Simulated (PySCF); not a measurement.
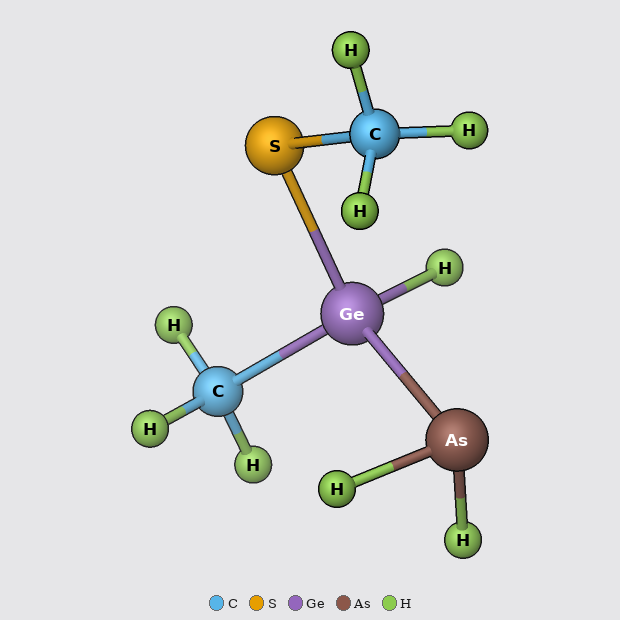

The computed structure is the end point of a GFN2-xTB optimisation. No frequency run is at hand to confirm it as a minimum. Method: B3LYP/pcJ-1 (pcSseg-1 on As) (pcSseg-1 on Ge), gas phase (PySCF 2.14.0).

Computed properties:

The species is C₂H₉AsGeS (`C[S][Ge@H]([CH3])[AsH2]`).
- dipole moment: 1.35 D

The geometry is semi-empirical. Around As, Ge such bond lengths and angles can be off by a tenth of an ångström or more and by several degrees, and values that hang on the shape move with them.

Timing: the PySCF run behind this (14 atoms in its input) took 75 s of wall time on one thread of Intel Xeon Platinum 8488C, with a peak memory of 1.1 GiB. The host was shared, so the time is rough.
